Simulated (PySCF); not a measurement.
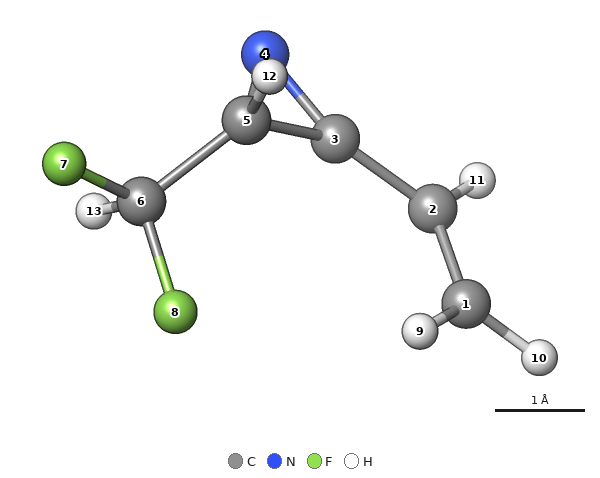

Fig. 1: The structure as given in the input (ball-and-stick view, seen at a tilt; atoms are numbered from 1 in the order of the input). Bond lengths as drawn: C–C 1.33 to 1.51 Å, C–F 1.35 to 1.37 Å, C–H 1.08 to 1.10 Å and C–N 1.26 to 1.49 Å.

NMR shielding calculation of C$_{5}$H$_{5}$F$_{2}$N

System: C$_{5}$H$_{5}$F$_{2}$N.
Method: GIAO PBE0/Sadlej pVTZ NMR shielding, non-relativistic, gas phase (PySCF 2.14.0).

The run did not end well. The geometry comes from this level: GFN2-xTB.

## Log
```
final grid: 117104 points
cycle   1  E = -452.7465401664  dE =  7.830e-01  |g| = 6.469e-01  |ddm| = 3.931e+01
cycle   2  E = -452.7500639834  dE = -3.524e-03  |g| = 6.965e-01  |ddm| = 1.406e+01
cycle   3  E = -452.8344703085  dE = -8.441e-02  |g| = 9.960e-02  |ddm| = 3.310e+00
SCF not converged, last energy = -452.8344703085
```

This output came from the following input.

## Input
```
{"job": {"kind": "nmr", "xc": "PBE0", "basis": "Sadlej pVTZ", "pop": false, "scf": {"max_cycle": 3, "aux": "sto-3g"}}, "charge": 0, "multiplicity": 1}
C     -2.133877     0.395463    -0.322428
C     -1.561269    -0.806672    -0.268673
C     -0.216178    -0.967095     0.147551
N      0.781337    -1.725074     0.305907
C      0.963575    -0.293066     0.683224
C      1.807321     0.572952    -0.213946
F      2.914219     1.008256     0.426798
F      1.127052     1.702593    -0.575992
H     -1.591526     1.287806    -0.053937
H     -3.151778     0.521121    -0.649312
H     -2.086950    -1.710762    -0.545324
H      1.027535    -0.048379     1.737542
H      2.116152     0.063343    -1.139567
```

The first line tells a small driver script what to run in PySCF; the rest is the geometry in Å.

Launch command:
```bash
OMP_NUM_THREADS=1 python <driver script> task.json out
```

## Outcome

- outcome: not converged
- total energy: −452.834470 hartree
- HOMO: −7.18 eV
- LUMO: −0.56 eV
- dipole moment: 3.29 D
- hardware: 1 CPU thread, shared host
- wall time: 17 s
- peak memory: 0.51 GiB

## Diagnosis

Some settings of this run were drawn to be unusual or wrong. The run did not converge. At least one of its steps failed, so the values that rest on that step are not results.
